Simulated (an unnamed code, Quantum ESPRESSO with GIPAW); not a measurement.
# ²⁹Si MAS NMR of CaSiO₃ glass, calculated

Silicate glass of composition Ca₈Si₈O₂₄, as a cell of 40 atoms that classical molecular dynamics quenched from the melt and PBE relaxed. GIPAW shieldings (PBE, Quantum ESPRESSO) of its 8 Si atoms became shifts by a line fitted to 11 measured values of crystals (zero: tetramethylsilane), with a scatter of 1.4 ppm. The spectrum is drawn for fast spinning at 9.4 T, each atom's line broadened by 4 ppm. The legend counts the atoms of each kind, Qⁿ having n bridging oxygens.

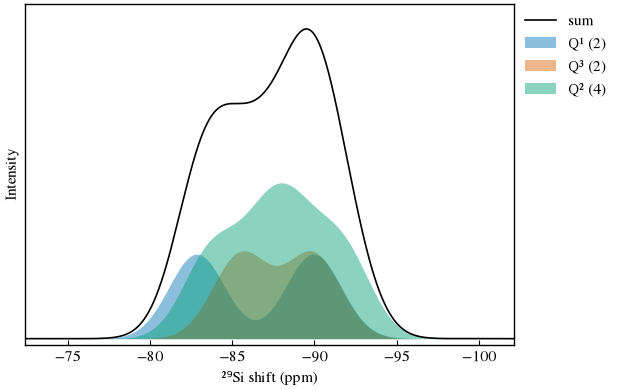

On average the isotropic shift is −86.4 ppm for Q¹, −87.7 ppm for Q³ and −87.8 ppm for Q². No two atoms of a glass have quite the same surroundings, which spreads their shifts into a band. Its humps here come from there being just 8 atoms. With so few atoms and so fast a quench the model tells how the surroundings show in the spectrum, not how common each is in a real glass.

Measured cost of this study's runs, whether or not they are used above (PBE, CaSiO3, 40 atoms), on shared hosts:

| program | run | k-mesh | cutoff | hardware | wall time |
| --- | --- | --- | --- | --- | --- |
| unnamed code | cell relaxation | 2×2×2 | 420 eV | 4 threads of Arm Neoverse V1 | 7.1 min |
| unnamed code | SCF and fields at the nuclei | 2×2×2 | 420 eV | 4 threads of Arm Neoverse V1 | 31 s |

Each time is that of one step. Some steps read the files of earlier runs, which need not all be listed here.

[This study's Quantum ESPRESSO runs used a patched development version (8.0dev).]
